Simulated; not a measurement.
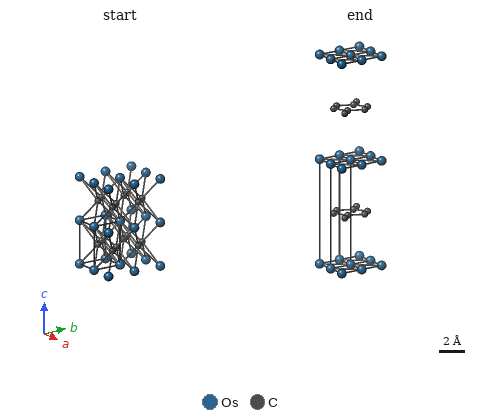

The structure of crystalline OsC₂ (a generated structure, set up in P6/mmm) (coarse preliminary run) before (left) and after (right) a relaxation, at one scale.

Style: ball-and-stick. Shown: the cell of the calculation, repeated 2 × 2 × 2 with one cell outlined, slightly off an axis.

The calculation used an electronic-structure code, DFT PBE, scalar-relativistic, plane waves, PAW. (plane-wave cutoff 420 eV; k-point mesh 6 × 6 × 6; occupations gaussian; smearing width 0.1 eV; no spin polarisation; cell and atoms relaxed; force threshold 0.04 eV/Å; at most 70 steps)

### Summarise the run.

No atom moves by more than 0.005 Å relative to the cell. The drawn cell changes as follows: a = b 3.273 → 2.514 Å (−23.2 %), c 3.535 → 8.496 Å (+140.3 %); the volume changes by +41.8 %. Some distances before and after: C–Os 2.588 → 4.489 Å, Os–Os 3.273 → 2.514 Å, C–C 1.890 → 1.452 Å. New near contacts form: C–C (1.89 → 1.45 Å). Near contacts open: C–Os (2.59 → 4.49 Å). The space group stays P6/mmm (No. 191). After 34 accepted moves (39 points after the start) the energy has fallen by 6.766 eV per cell of the calculation. All forces vanish by symmetry, so only the cell relaxes. Pressure: −35.55 GPa at the start and 0.08 GPa at the end. At 5 points the geometry stayed and the basis and grid were re-selected for the new cell (energy shift of 0.402 eV per cell of the calculation at most each time). The run took 48 s on 1 thread of Intel(R) Xeon(R) Platinum 8488C (Sapphire Rapids), on a shared host, peak memory 0.38 GiB.
